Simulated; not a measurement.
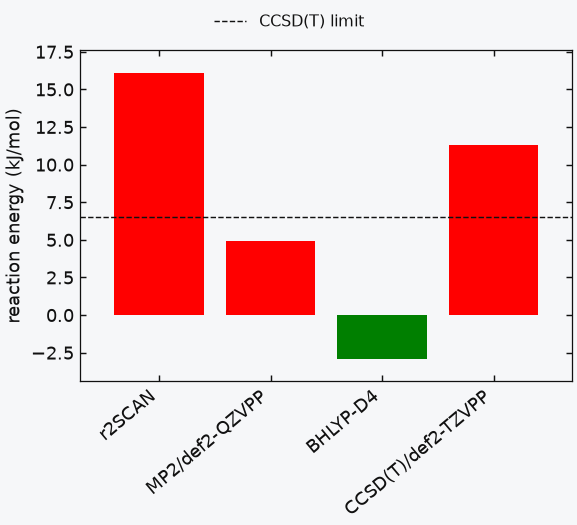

Electronic reaction energy of AlBH₄SeO ([OH][AlH][BH][SeH]) + InHCl₂ ([Cl][InH][Cl]) → InHSeCl₂ ([Cl][In]([Cl])[SeH]) + AlBH₄O ([BH2][AlH][OH]) (SMILES in brackets) at several levels (functionals in def2-TZVPP unless a basis is named), isolated molecules at PBE0-D4 triple-zeta geometries, minima by their frequencies, no zero-point or thermal terms. The line is frozen-core CCSD(T) at the basis limit (MP2 extrapolated from triple and quadruple zeta, plus CCSD(T) less MP2 in a smaller set). No dispersion term is added to r2SCAN. The distance of MP2/def2-QZVPP and CCSD(T)/def2-TZVPP to the limit includes basis error. Core potentials past Kr. The limit lies 4.8 kJ/mol from CCSD(T)/def2-TZVPP, so the line itself is uncertain by a part of that.

Question: What do zero-point energy and temperature add?

Answer: Zero-point change −0.9 kJ/mol; at 298.15 K and 1 bar the CCSD(T) limit plus thermal terms gives an enthalpy of reaction of 8.4 and a free energy of 3.2 kJ/mol (harmonic PBE0-D4 modes, ideal gas).

Question: Give the values.

Answer:
| level | kJ/mol | less CCSD(T) limit |
| --- | --- | --- |
| r2SCAN | 16.1 | 9.6 |
| MP2/def2-QZVPP | 4.9 | −1.6 |
| BHLYP-D4 | −2.9 | −9.4 |
| CCSD(T)/def2-TZVPP | 11.3 | 4.8 |
| CCSD(T) limit | 6.5 | 0.0 |

Note: no scalar relativity up to krypton; outer-core shells are correlated without core-valence functions, which makes the correlated values less sure; spin-orbit coupling is left out, and with In it can shift these values; one conformer of each flexible molecule.
